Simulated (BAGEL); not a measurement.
# TiCl2O (SMILES [O]=[Ti]([Cl])[Cl]): HF/3-21G (density fitting with qzvpp-jkfit)

Aim: the energy change on altering one bond length of TiCl2O at HF/3-21G (density fitting with qzvpp-jkfit), from 2 runs. 

The calculation is run with BAGEL 1.2.2.

7 further runs of the same task are left out: 5 that didn't finish, 2 set aside as unsound or not needed.

**1. The system as given**

TiCl2O has 4 atoms, charge 0, and is taken as a singlet. As SMILES, `[O]=[Ti]([Cl])[Cl]`. The shape comes from GFN2-xTB, which is rough for such elements, and wasn't checked as a minimum.

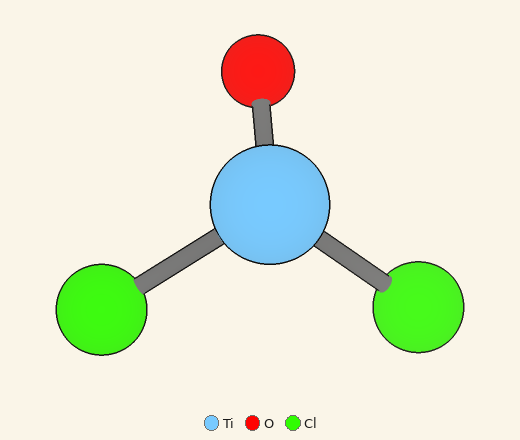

The structure, seen from a chosen angle (titanium blue, oxygen red, chlorine green).

**2. A single-point energy at HF/3-21G (density fitting with qzvpp-jkfit)**

Contents of input.json:

```json
{ "bagel": [

{
  "title": "molecule",
  "basis": "3-21g",
  "df_basis": "qzvpp-jkfit",
  "angstrom": true,
  "geometry": [
    { "atom": "Ti", "xyz": [    0.140340,   -0.004470,    0.578720 ] },
    { "atom": "O", "xyz": [    1.608710,   -0.021050,   -0.027370 ] },
    { "atom": "Cl", "xyz": [   -0.851130,    1.699370,   -0.270280 ] },
    { "atom": "Cl", "xyz": [   -0.897930,   -1.673840,   -0.281080 ] }
  ]
},
{ "title": "hf" },
{ "title": "print", "file": "orbitals.molden", "orbitals": true }

]}
```

Command:

```bash
$ BAGEL_NUM_THREADS=1 BAGEL input.json > input.out
```

The program printed:

```text
* using 1 threads per process

  ===============================================================
  ===============================================================

  *** Geometry ***

  { "atom" : "Ti", "xyz" : [      0.265204,     -0.008447,      1.093622 ] },
  { "atom" : "O", "xyz" : [      3.040021,     -0.039779,     -0.051722 ] },
  { "atom" : "Cl", "xyz" : [     -1.608403,      3.211344,     -0.510755 ] },
  { "atom" : "Cl", "xyz" : [     -1.696842,     -3.163099,     -0.531164 ] },

  Number of auxiliary basis functions:      597

  Since a DF basis is specified, we compute 2- and 3-index integrals:
    o Being stored without compression. Storage requirement is 0.018 GB

  Number of basis functions:       62
  Number of electrons      :       64

    * METHOD: MOLECULE                             0.72

  *** RHF ***

  === Nuclear Repulsion ===
   336.1848842054

      * DIIS with orbital gradients will be used.

  === RHF iteration (3-21g) ===
      0      -1832.83482543          0.03749806           0.22
      1      -1828.96266110          0.15085755           0.20
      2      -1833.34440038          0.01982772           0.20
      3      -1833.42572677          0.00521409           0.20
      4      -1833.43294753          0.00087580           0.19
      5      -1833.43330143          0.00041458           0.20
      6      -1833.43340484          0.00019205           0.19
      7      -1833.43348880          0.00008739           0.20
      8      -1833.43350764          0.00003369           0.18
      9      -1833.43351010          0.00001346           0.17
     10      -1833.43351031          0.00000684           0.13
     11      -1833.43351037          0.00000414           0.11
     12      -1833.43351039          0.00000293           0.12
     13      -1833.43351040          0.00000146           0.14
     14      -1833.43351040          0.00000068           0.13
     15      -1833.43351041          0.00000037           0.13
     16      -1833.43351041          0.00000023           0.13
     17      -1833.43351041          0.00000015           0.12
     18      -1833.43351041          0.00000009           0.11
     19      -1833.43351041          0.00000006           0.11
     20      -1833.43351041          0.00000003           0.12
     21      -1833.43351041          0.00000001           0.12
     22      -1833.43351041          0.00000001           0.11
    * SCF iteration converged.

    * Permanent dipole moment:
           (   -0.340674,     0.016183,    -2.540863) a.u.

    * METHOD: HF                                   4.04

    * METHOD: PRINT                                0.01

  ===============================================================
```

Wall time 5.4 s (1 thread of Intel Xeon at 2.50GHz (Skylake/Cascade Lake), shared host).

**3. The distorted shape**

Contents of hf.json:

```json
{ "bagel" : [

{
  "title" : "molecule",
  "basis" : "3-21g",
  "df_basis" : "qzvpp-jkfit",
  "angstrom" : "true",
  "geometry" : [
    { "atom" : "Ti", "xyz" : [    0.437793,   -0.515642,    0.833430 ] },
    { "atom" : "O", "xyz" : [    1.906163,   -0.532222,    0.227340 ] },
    { "atom" : "Cl", "xyz" : [   -0.851130,    1.699370,   -0.270280 ] },
    { "atom" : "Cl", "xyz" : [   -0.600477,   -2.185012,   -0.026370 ] }
  ]
},
{ "title" : "hf" },
{ "title" : "print", "file" : "orbitals.molden", "orbitals" : "true" }

]}
```

Command:

```bash
$ BAGEL_NUM_THREADS=1 BAGEL hf.json > hf.out
```

The program printed:

```text
* using 1 threads per process

  ===============================================================
  ===============================================================

  *** Geometry ***

  { "atom" : "Ti", "xyz" : [      0.827309,     -0.974422,      1.574954 ] },
  { "atom" : "O", "xyz" : [      3.602126,     -1.005754,      0.429610 ] },
  { "atom" : "Cl", "xyz" : [     -1.608403,      3.211344,     -0.510755 ] },
  { "atom" : "Cl", "xyz" : [     -1.134737,     -4.129074,     -0.049832 ] },

  Number of auxiliary basis functions:      597

  Since a DF basis is specified, we compute 2- and 3-index integrals:
    o Being stored without compression. Storage requirement is 0.018 GB

  Number of basis functions:       62
  Number of electrons      :       64

    * METHOD: MOLECULE                             0.82

  *** RHF ***

  === Nuclear Repulsion ===
   304.9800538251

      * DIIS with orbital gradients will be used.

  === RHF iteration (3-21g) ===
      0      -1832.74888117          0.03796911           0.21
      1      -1823.65457531          0.21550401           0.14
      2      -1833.12306016          0.03647136           0.17
      3      -1833.36850664          0.01125501           0.17
      4      -1833.40013303          0.00386977           0.17
      5      -1833.40398408          0.00036604           0.17
      6      -1833.40412337          0.00023055           0.21
      7      -1833.40421988          0.00015483           0.15
      8      -1833.40427764          0.00007877           0.15
      9      -1833.40429479          0.00003269           0.12
     10      -1833.40429683          0.00001990           0.13
     11      -1833.40429709          0.00001231           0.16
     12      -1833.40429720          0.00000555           0.16
     13      -1833.40429725          0.00000321           0.13
     14      -1833.40429727          0.00000180           0.14
     15      -1833.40429727          0.00000104           0.15
     16      -1833.40429727          0.00000065           0.15
     17      -1833.40429727          0.00000043           0.15
     18      -1833.40429727          0.00000020           0.15
     19      -1833.40429727          0.00000013           0.15
     20      -1833.40429727          0.00000008           0.15
     21      -1833.40429727          0.00000005           0.15
     22      -1833.40429727          0.00000003           0.14
     23      -1833.40429727          0.00000003           0.13
     24      -1833.40429727          0.00000001           0.16
     25      -1833.40429727          0.00000001           0.13
    * SCF iteration converged.

    * Permanent dipole moment:
           (   -1.008142,     1.167833,    -2.956120) a.u.

    * METHOD: HF                                   4.48

    * METHOD: PRINT                                0.00

  ===============================================================
```

Run time: 6 s. Hardware: 1 thread of Intel Xeon at 2.50GHz (Skylake/Cascade Lake), shared host.

**4. Outcome**

Level: HF/3-21G (density fitting with qzvpp-jkfit).

```
                                                           quantity           value
                                          first shape: total energy  -1833.43351 Eh
                                         first shape: dipole moment          6.52 D
                                           first shape: HOMO energy       -12.32 eV
                                           first shape: LUMO energy        -1.02 eV
                                         first shape: HOMO–LUMO gap        11.30 eV
                                      distorted shape: total energy  -1833.40430 Eh
                                     distorted shape: dipole moment          8.48 D
                                       distorted shape: HOMO energy       -11.04 eV
                                       distorted shape: LUMO energy        -1.68 eV
                                     distorted shape: HOMO–LUMO gap         9.36 eV
energy change with the Ti1–Cl3 bond stretched from 2.146 to 2.790 Å        0.795 eV
```

**Reading.** With the Ti1–Cl3 bond stretched from 2.146 to 2.790 Å the energy rises by 0.79 eV (76.7 kJ/mol). The first shape isn't relaxed at this level, so the change isn't measured from a minimum.
